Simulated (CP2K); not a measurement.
**PM6 run of C2HFO (SMILES O=C=CF)**

What is the vertical ionisation energy of C2HFO at PM6? 

The results are computed with CP2K 2026.2.

2 further runs of the same task are left out: 1 that didn't finish, 1 set aside as unsound or not needed.

### Step 1. The molecule

C2HFO: 5 atoms, total charge 0, spin state singlet. As SMILES, `O=C=CF`. The coordinates come from a GFN2-xTB relaxation.

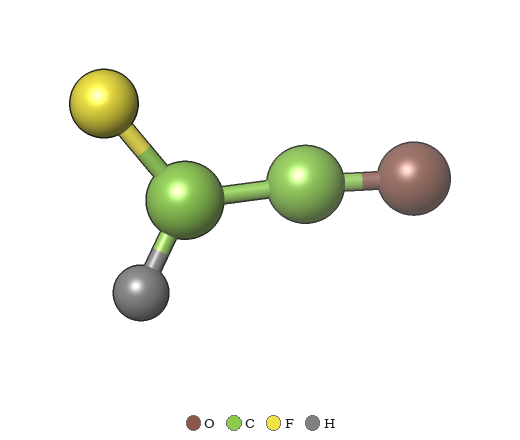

Viewed from a chosen angle; oxygen brown, carbon green, fluorine yellow, hydrogen grey.

### Step 2. Energy and gradient at PM6

The input, molecule.xyz:

```xyz
5

O      0.668810    -1.289750     1.336150
C      0.259540    -0.545680     0.545200
C     -0.128280     0.353340    -0.310890
F     -1.128200     0.153740    -1.202540
H      0.328130     1.328360    -0.367920
```

The input, run.inp:

```
&GLOBAL
   PROJECT_NAME run
   RUN_TYPE ENERGY_FORCE
   PRINT_LEVEL MEDIUM
&END GLOBAL

&FORCE_EVAL
   METHOD QUICKSTEP
   &DFT
      CHARGE 0
      MULTIPLICITY 1
      # Quickstep
      &QS
         METHOD PM6
         EPS_DEFAULT 1.0E-10
         &SE
            &COULOMB
               CUTOFF [angstrom] 50
               RC_RANGE [angstrom] 0
            &END COULOMB
            &EXCHANGE
               CUTOFF [angstrom] 50
               RC_RANGE [angstrom] 0
            &END EXCHANGE
         &END SE
      &END QS
      # isolated system
      &POISSON
         PERIODIC NONE
         POISSON_SOLVER ANALYTIC
      &END POISSON
      &SCF
         SCF_GUESS ATOMIC
         EPS_SCF 1.0E-06
         MAX_SCF 50
         &OT ON
            MINIMIZER DIIS
            PRECONDITIONER FULL_ALL
         &END OT
         &OUTER_SCF
            EPS_SCF 1.0E-06
            MAX_SCF 5
         &END OUTER_SCF
      &END SCF
      # extra output
      &PRINT
         &MOMENTS
            PERIODIC F
            REFERENCE COM
            MAX_MOMENT 1
         &END MOMENTS
         &MO_CUBES
            NLUMO 5
            NHOMO -1
            WRITE_CUBE F
         &END MO_CUBES
         &HIRSHFELD OFF
         &END HIRSHFELD
      &END PRINT
   &END DFT
   # structure
   &SUBSYS
      # box in angstrom
      &CELL
         ABC [angstrom] 9.8 10.6 10.5
         PERIODIC NONE
      &END CELL
      &TOPOLOGY
         COORD_FILE_NAME molecule.xyz
         COORD_FILE_FORMAT XYZ
         &CENTER_COORDINATES
         &END CENTER_COORDINATES
      &END TOPOLOGY
   &END SUBSYS
   # extra output
   &PRINT
      &FORCES ON
      &END FORCES
   &END PRINT
&END FORCE_EVAL
```

Started as:

```
$ OMP_NUM_THREADS=1 cp2k.psmp -i run.inp > run.out 2>&1
```

What it wrote:

```text
CP2K| version string:                                       CP2K version 2026.2
[...]
 GLOBAL| Method name                                                        CP2K
[...]
 GLOBAL| Run type                                                   ENERGY_FORCE
[...]
                             - Atoms:                                          5
[...]
                             - Spherical basis functions:                     17
[...]
 Number of electrons:                                                         22
[...]
     1 OT DIIS     0.15E+00    0.0     0.56479602       -32.9750954021 -3.30E+01
[...]
     5 OT DIIS     0.15E+00    0.0     0.00000061       -37.4718043805 -3.04E-10
  *** SCF run converged in     5 steps ***
  Core-core repulsion energy [eV]:                           1192.75279753432255
  Core Hamiltonian energy [eV]:                             -1682.95462502284295
  Two-electron integral energy [eV]:                        -1058.91565061576011
  Electronic energy [eV]:                                   -2212.41245033072300
  Total energy [eV]:                                        -1019.65965279640045
  Atomic reference energy [eV]:                              1017.41712909669536
  Heat of formation [kcal/mol]:                               -51.71382913849290
[...]
 SE_DIPOLE| Moment [Debye]         -0.66961159      -0.52755258      -0.39581478
 SE_DIPOLE| Derivative [a.u.]       0.00000000       0.00000000       0.00000000
 *** WARNING in qs_scf_post_se.F:140 :: Printing of MO cube files not ***
 *** implemented for Semi-Empirical method.                           ***
 ENERGY| Total FORCE_EVAL ( QS ) energy [hartree]            -37.471804380552719
 FORCES| Atomic forces [hartree/bohr]
 FORCES|   Atom     x               y               z               |f|
 FORCES|      1  1.57459424E-03 -4.64881426E-03  4.20508206E-03   6.46324502E-03
 FORCES|      2  2.56589944E-03 -2.05653197E-02  1.29963748E-02   2.44626649E-02
 FORCES|      3 -1.57723252E-02  2.11153023E-02 -2.68481979E-02   3.76224397E-02
 FORCES|      4  1.22983948E-02 -1.24441338E-03  1.30000187E-02   1.79387727E-02
 FORCES|      5 -6.66563272E-04  5.34324511E-03 -3.35327756E-03   6.34342536E-03
 FORCES| Sum     1.66533454E-16  9.71445147E-16 -5.30825384E-16
 FORCES| Total atomic force                                       1.11947070E-15
[...]
```

Wall time 0.73 s (1 thread of Arm Neoverse V1, shared host).

### Step 3. The doublet cation

molecule.xyz is that of step 2.

The input, molecule.inp:

```
&GLOBAL
  PROJECT molecule
  RUN_TYPE ENERGY_FORCE
  PRINT_LEVEL MEDIUM
&END GLOBAL
&FORCE_EVAL
  METHOD Quickstep
  &DFT
    CHARGE 1
    MULTIPLICITY 2
    UNRESTRICTED_KOHN_SHAM T
    ! Quickstep
    &QS
      METHOD PM6
      EPS_DEFAULT 1.0E-10
      &SE
        &COULOMB
          CUTOFF [angstrom] 50
          RC_RANGE [angstrom] 0
        &END COULOMB
        &EXCHANGE
          CUTOFF [angstrom] 50
          RC_RANGE [angstrom] 0
        &END EXCHANGE
      &END SE
    &END QS
    ! isolated system
    &POISSON
      PERIODIC NONE
      POISSON_SOLVER ANALYTIC
    &END POISSON
    &SCF
      SCF_GUESS ATOMIC
      EPS_SCF 1.0E-06
      MAX_SCF 30
      &OT
        MINIMIZER DIIS
        PRECONDITIONER FULL_ALL
      &END OT
      &OUTER_SCF
        EPS_SCF 1.0E-06
        MAX_SCF 8
      &END OUTER_SCF
    &END SCF
    &PRINT
      &MOMENTS
        PERIODIC F
        REFERENCE COM
        MAX_MOMENT 1
      &END MOMENTS
      &MO_CUBES
        NLUMO 1
        NHOMO -1
        WRITE_CUBE F
      &END MO_CUBES
      &HIRSHFELD OFF
      &END HIRSHFELD
    &END PRINT
  &END DFT
  ! structure
  &SUBSYS
    ! vacuum box
    &CELL
      ABC 9.8 10.6 10.5
      PERIODIC NONE
    &END CELL
    &TOPOLOGY
      COORD_FILE_NAME molecule.xyz
      COORD_FILE_FORMAT XYZ
      &CENTER_COORDINATES
      &END CENTER_COORDINATES
    &END TOPOLOGY
  &END SUBSYS
  ! extra output
  &PRINT
    &FORCES ON
    &END FORCES
  &END PRINT
&END FORCE_EVAL
```

Started as:

```
$ OMP_NUM_THREADS=1 cp2k.psmp -i molecule.inp -o molecule.out
```

What it wrote:

```text
CP2K| version string:                                       CP2K version 2026.2
[...]
 GLOBAL| Method name                                                        CP2K
[...]
 GLOBAL| Run type                                                   ENERGY_FORCE
[...]
                             - Atoms:                                          5
[...]
                             - Spherical basis functions:                     17
[...]
 Number of electrons:                                                         11
[...]
     1 OT DIIS     0.15E+00    0.0     0.28822739       -32.4918642580 -3.25E+01
[...]
     9 OT DIIS     0.15E+00    0.0     0.00000069       -37.1231166120 -7.54E-10
  *** SCF run converged in     9 steps ***
  Core-core repulsion energy [eV]:                           1192.75279753432255
  Core Hamiltonian energy [eV]:                             -1624.57674406594674
  Two-electron integral energy [eV]:                        -1156.69485909604032
  Electronic energy [eV]:                                   -2202.92417361396656
  Total energy [eV]:                                        -1010.17137607964423
  Atomic reference energy [eV]:                              1017.41712909669536
  Heat of formation [kcal/mol]:                               167.09104726642556
[...]
 SE_DIPOLE| Moment [Debye]         -1.86138188      -0.45556419      -1.61606293
 SE_DIPOLE| Derivative [a.u.]       0.00000000       0.00000000       0.00000000
 *** WARNING in qs_scf_post_se.F:140 :: Printing of MO cube files not ***
 *** implemented for Semi-Empirical method.                           ***
 ENERGY| Total FORCE_EVAL ( QS ) energy [hartree]            -37.123116611997453
 FORCES| Atomic forces [hartree/bohr]
 FORCES|   Atom     x               y               z               |f|
 FORCES|      1 -1.19321028E-02  1.88113453E-02 -2.13461416E-02   3.08528694E-02
 FORCES|      2  4.12151401E-02 -1.02891223E-01  9.43311525E-02   1.45546068E-01
 FORCES|      3 -6.21341857E-02  6.24998343E-02 -9.45272144E-02   1.29237303E-01
 FORCES|      4  2.64889693E-02  1.01090568E-03  2.59212893E-02   3.70756074E-02
 FORCES|      5  6.36217911E-03  2.05691374E-02 -4.37908583E-03   2.19714162E-02
 FORCES| Sum     2.49800181E-16  3.33066907E-16 -2.39391840E-16
 FORCES| Total atomic force                                       4.80252171E-16
[...]
```

Run time: 0.85 s. Hardware: 1 thread of Arm Neoverse V1, shared host.

### Step 4. Results

Level: PM6.

| quantity | value |
| --- | --- |
| singlet C2HFO: total energy | -37.47180 Eh |
| singlet C2HFO: dipole moment | 0.94 D |
| singlet C2HFO: heat of formation at this unrelaxed shape | -51.7 kcal/mol |
| singlet C2HFO: largest force on an atom | 1.935 eV/Å |
| doublet cation: total energy | -37.12312 Eh |
| doublet cation: heat of formation at this unrelaxed shape | 167.1 kcal/mol |
| doublet cation: largest force on an atom | 7.484 eV/Å |
| vertical ionisation energy (to the doublet cation) | 9.488 eV |

**Reading.** Removing an electron at fixed nuclei costs 9.49 eV (219 kcal/mol). The largest force (singlet C2HFO) is 1.93 eV/Å: the shape isn't a stationary point for this species at this level.
